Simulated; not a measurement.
Consider 1 ML Cr on Ru(0001), hcp site, 2 substrate layers.

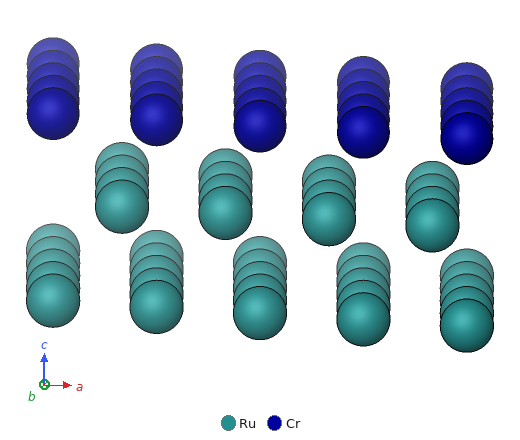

The structure (ruthenium teal, chromium blue). 4×2×1 cells are drawn. Some periodic images of atoms are drawn too.

The cell holds 6 atoms: 4 Ru and 2 Cr. Cell: a = 2.706 Å, b = 5.412 Å, c = 18.260 Å, α = 90.0°, β = 90.0°, γ = 120.0°. pseudomorphic film on a typed substrate lattice, hard-sphere layer spacings, unrelaxed, 14 A of vacuum. Vacuum lies along c.

```xyz
6
Lattice="2.7058 0.0000 0.0000 -2.7058 4.6866 0.0000 0.0000 0.0000 18.2603" Properties=species:S:1:pos:R:3
Ru    0.0000    0.0000    7.0000
Ru   -1.3529    2.3433    7.0000
Ru    1.3529    0.7811    9.1409
Ru    0.0000    3.1244    9.1409
Cr    0.0000    0.0000   11.2603
Cr   -1.3529    2.3433   11.2603
```

Computed with an electronic-structure code: PBE; plane-wave spin-polarised DFT, collinear, PAW, self-consistent single point; PAW set soft_1. Run with cutoff 420 eV, 14×7×1 k-mesh, Fermi-Dirac occupations, smearing width 0.1 eV, search for lower states off, initial order antiferro q=(0,1/2,0) +-, supercell matrix ([1, 0, 0], [0, 2, 0], [0, 0, 1]), start orbitals atoms, PAW set soft 1, starting moments 0 0 0 0 2.5 -2.5 μB. Functional: PBE. The program's own search for lower states was off in the run that this rests on.

**Question.** Predict the site moment.

Opposed moments of equal size cancel, so the cell has no net moment. Symmetry leaves 3 kinds of site among the 6 atoms, and equivalent atoms carry values of equal size. Of the site moment by atom, the largest in size is 2.50 μB, on Cr5.

Site moment by atom:

```
atom  site moment (μB)
 Ru1              0.02
 Ru2             -0.02
 Ru3             -0.04
 Ru4              0.04
 Cr5              2.50
 Cr6             -2.50
```

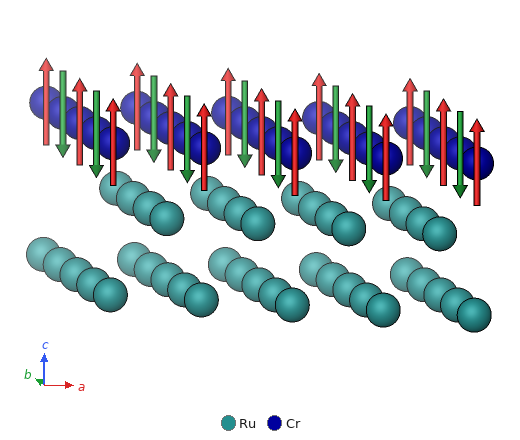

Site moment as arrows, the longest 2.50 μB. Up and down stand for the sign. Arrows give size and sign along the axis of quantisation, drawn up and down the page. The two directions have two colours. 4×2×1 cells are drawn.

[Logs and program files are shortened in this print: banners, set-up blocks, solver, clock and traceback lines can be left out without a mark of their own.]

The run (SCF, PBE, spin-polarised, CrRu2, 6 atoms, k-mesh 14×7×1, cutoff 420 eV) took 11 s on 4 threads of Arm Neoverse V2, shared host.

[Logs are printed without paths, hosts, clocks, repeated set-up lines and the standing remarks that a program may print on its own settings, such as how far it seeks lower states.]

[Hosts, paths, dates, database ids (printed as entryN), source tags and the programs' standing remarks are cut or masked in the printed files.]

[Where a cell is said to come from a database of computed structures, the database is the Materials Project.]
